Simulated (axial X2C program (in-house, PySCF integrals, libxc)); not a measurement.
**SP: EOM-EA-CCSD levels**

Aim: EOM-EA-CCSD levels of SP, with spin–orbit coupling in the Hamiltonian from the start.

The runs use an in-house X2C program for linear molecules on PySCF integrals; two-component X2C with atomic mean-field terms, S dyall-av3z, P dyall-av3z.

All values are calculated.

**1. The job**

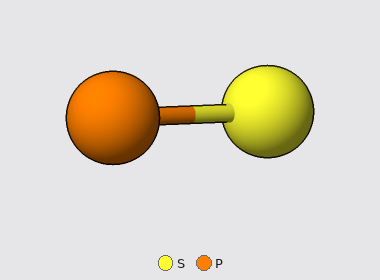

The two atoms at 1.960 Å (sulfur yellow, phosphorus orange).

task.json

```json
{"zs": [16, 15], "q": 0, "bas": ["dyall-av3z", "dyall-av3z"], "r0": 1.96, "eom": "ea", "thr": -2.0, "nmax": 92, "grid": [1, 0.96, 1.045, 0.92, 1.09, 1.15]}
```

Keys: zs atomic numbers; q charge; bas basis sets; r0 starting distance in Å; eom kind of EOM run; thr threshold in hartree for freezing inner shells (an s shell follows its p shell); nmax most natural virtual spinors; grid distances as factors.

The run is started by

```console
> python soeom.py task.json out
```

Nuclei are Gaussian, cores are contracted, and the Gaunt term is on.

**2. EOM-EA-CCSD at 1.903 Å**

Reference: the closed shell SP⁺; 10 electrons correlated, 92 virtual spinors; roots sought by Ω: 1/2: 5, 3/2: 4, 5/2: 2, 7/2: 1.

Output:

```text
two-component X2C + atomic mean field  HF
basis functions 124  fitting functions 649  grid points 4356
iter        total energy     max residual
   1       -739.780556938     9.61e-02
   2       -739.796576030     4.95e-03
   3       -739.797122529     3.19e-03
   4       -739.797338813     2.03e-03
   5       -739.797400894     4.48e-04
   6       -739.797407615     1.65e-04
   7       -739.797408473     6.12e-05
   8       -739.797408654     1.78e-05
   9       -739.797408676     1.38e-05
  10       -739.797408696     8.89e-06
  11       -739.797408711     2.16e-06
  12       -739.797408712     6.18e-07
converged
one-electron -1147.18284291  Coulomb 388.26399937  exact exchange -47.50851745  xc functional 0.00000000  nuclear repulsion 66.73806128  atomic mean-field constant -0.10810901
correlated 10  virtual 200  natural virtual 92  E(MP2) -0.304444786  MP2 remainder -0.023121236
iter   CCSD correlation   residual
   1     -0.282775135   1.84e-01
   2     -0.294608088   8.28e-02
   3     -0.298924461   3.41e-02
   4     -0.299200433   1.14e-02
   5     -0.299298814   4.65e-03
   6     -0.299285385   1.11e-03
   7     -0.299290555   2.89e-04
   8     -0.299293339   9.94e-05
   9     -0.299292227   3.83e-05
  10     -0.299292673   1.43e-05
  11     -0.299292309   7.53e-06
  12     -0.299292307   4.15e-06
(T) -0.020794645  T1 0.0349  D1 0.0515  max T2 0.097
EOM-EA-CCSD roots
2*Omega      energy/Eh   energy/eV  one-particle weight
    1      -0.28780893     -7.8317      0.945
    1      -0.13204401     -3.5931      0.958
    1      -0.11598936     -3.1562      0.978
    1      -0.07963063     -2.1669      0.983
    1      -0.06721328     -1.8290      0.000
    3      -0.28670951     -7.8018      0.945
    3      -0.07956225     -2.1650      0.983
    3      -0.06813623     -1.8541      0.000
    3      -0.05915019     -1.6096      0.000
    5      -0.06898606     -1.8772      0.000
    5      -0.04445307     -1.2096      0.842
    7      -0.02732365     -0.7435      0.001
```

T1 in the output is the amplitude norm over the root of the electron number; divide by √2 for the Lee–Taylor value.

```
  Ω  binding energy (eV)  above lowest (cm⁻¹)                        spinor  weight
1/2                7.832                    0  50% P pπ, 22% S pπ, 12% S dπ    0.95
3/2                7.802                  240  49% P pπ, 22% S pπ, 12% S dπ    0.95
1/2                3.593                34190  36% P pσ, 29% P dσ, 13% S sσ    0.96
1/2                3.156                37710  61% P sσ, 15% S sσ, 12% S dσ    0.98
1/2                2.167                45690            68% P pπ, 28% S pπ    0.98
3/2                2.165                45700            68% P pπ, 28% S pπ    0.98
5/2                1.210                53410            74% P dδ, 25% S dδ    0.84
```

Run time: 21 s. Hardware: 1 thread of Arm Neoverse N1, shared host; peak memory 0.63 GiB.

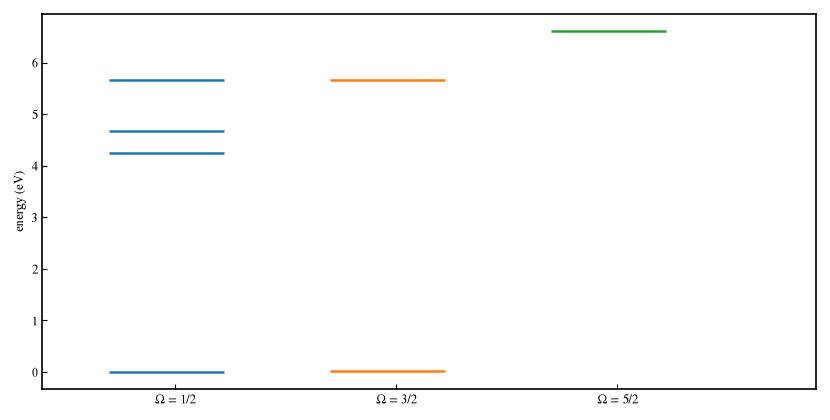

The roots by Ω, from the lowest.

**3. EOM-EA-CCSD at 1.827 Å**

```
  Ω  binding energy (eV)  above lowest (cm⁻¹)                        spinor  weight
1/2                7.624                    0  47% P pπ, 21% S pπ, 13% S dπ    0.95
3/2                7.596                  230  47% P pπ, 21% S pπ, 13% S dπ    0.95
1/2                3.376                34260  28% P dσ, 25% P pσ, 22% S sσ    0.97
1/2                3.061                36800  46% P sσ, 17% P pσ, 14% S dσ    0.97
1/2                2.199                43760            65% P pπ, 30% S pπ    0.99
3/2                2.197                43770            65% P pπ, 30% S pπ    0.99
1/2                1.673                48000  63% S pσ, 10% P dσ, 10% P pσ    0.98
5/2                1.217                51680            72% P dδ, 27% S dδ    0.88
```

It took 20 s on 1 thread of Arm Neoverse N1, shared host; peak memory 0.65 GiB.

**4. EOM-EA-CCSD at 1.989 Å**

```
  Ω  binding energy (eV)  above lowest (cm⁻¹)                        spinor  weight
1/2                8.043                    0  53% P pπ, 22% S pπ, 10% S dπ    0.94
3/2                8.011                  260  52% P pπ, 23% S pπ, 10% S dπ    0.94
1/2                3.996                32640  34% P pσ, 26% P dσ, 17% S pσ    0.95
1/2                3.167                39320   61% P sσ, 20% S sσ, 9% S dσ    0.98
3/2                2.145                47570            70% P pπ, 27% S pπ    0.90
```

It took 23 s on 1 thread of Arm Neoverse N1, shared host; peak memory 0.66 GiB.

**5. EOM-EA-CCSD at 1.751 Å**

```
  Ω  binding energy (eV)  above lowest (cm⁻¹)                        spinor  weight
1/2                7.398                    0  45% P pπ, 20% S pπ, 15% S dπ    0.95
3/2                7.371                  210  44% P pπ, 20% S pπ, 15% S dπ    0.95
1/2                3.323                32860  36% P sσ, 25% S sσ, 21% P dσ    0.98
1/2                2.870                36520  36% P pσ, 27% P sσ, 18% S pσ    0.97
1/2                2.236                41630            63% P pπ, 32% S pπ    0.99
3/2                2.234                41650            63% P pπ, 32% S pπ    0.99
1/2                1.691                46020  60% S pσ, 10% P dσ, 10% P pσ    0.98
5/2                1.241                49650            70% P dδ, 28% S dδ    0.91
3/2                1.208                49930            70% P dδ, 29% S dδ    0.91
3/2                0.884                52530   57% S pπ, 30% P pπ, 9% P dπ    0.99
```

Run time: 17 s. Hardware: 1 thread of Arm Neoverse N1, shared host; peak memory 0.66 GiB.

**6. EOM-EA-CCSD at 2.074 Å**

```
  Ω  binding energy (eV)  above lowest (cm⁻¹)                        spinor  weight
1/2                8.233                    0   56% P pπ, 22% S pπ, 9% S dπ    0.94
3/2                8.196                  300   54% P pπ, 24% S pπ, 9% S dπ    0.94
1/2                4.459                30440  33% P pσ, 23% P dσ, 21% S pσ    0.95
1/2                3.154                40970   61% P sσ, 21% S sσ, 7% S dσ    0.98
```

Wall time 23 s (1 thread of Arm Neoverse N1, shared host); peak memory 0.66 GiB.

**7. EOM-EA-CCSD at 2.188 Å**

```
  Ω  binding energy (eV)  above lowest (cm⁻¹)                        spinor  weight
1/2                8.439                    0   57% P pπ, 25% S pπ, 7% S dπ    0.94
3/2                8.414                  200   60% P pπ, 22% S pπ, 7% S dπ    0.94
1/2                5.080                27100  33% P pσ, 25% S pσ, 19% P dσ    0.94
1/2                3.129                42830   62% P sσ, 22% S sσ, 7% P dσ    0.98
```

Run time: 24 s. Hardware: 1 thread of Arm Neoverse N1, shared host; peak memory 0.66 GiB.

**8. Curves of the states**

Energies in eV from the lowest point of the lowest state; states are followed by energy order within each Ω.

```
R (Å)  (1)Ω=1/2  (1)Ω=3/2  (2)Ω=1/2
1.751    0.5168    0.5434    4.5915
1.827    0.1161    0.1443    4.3639
1.903    0.0000    0.0299    4.2386
1.989    0.1048    0.1368    4.1521
2.074    0.3756    0.4128    4.1500
2.188    0.9048    0.9301    4.2642
```

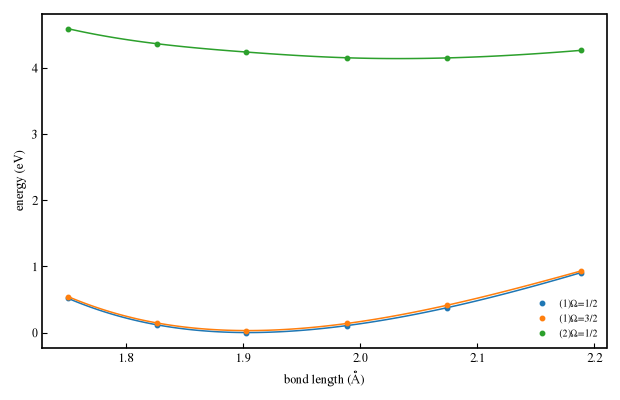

The states along the bond.

Constants where the minimum is well bracketed (masses 31.972 and 30.974 u):

```
   state  Te (cm⁻¹)  Re (Å)  ωe (cm⁻¹)
(1)Ω=1/2          0   1.905        761
(1)Ω=3/2        230   1.904        770
```

**9. Outcome**

| quantity | value |
| --- | --- |
| lowest root at 1.903 Å | Ω = 1/2, 7.832 eV |
| next root led by one particle | Ω = 3/2, about 240 cm⁻¹ higher |
| T1 of the reference | 0.025 |
| lowest state, Re and ωe | 1.905 Å, 761 cm⁻¹ |

In words: The added electron is bound by 7.83 eV in a spinor of 50% P pπ, 22% S pπ, 12% S dπ. Errors of 0.1 to 0.3 eV are usual at this size, and roots led by higher excitations are left out, so the list is incomplete, and low states of that kind can be missing. The bond is 0.070 Å longer than in the closed-shell reference at CCSD (1.834 Å).
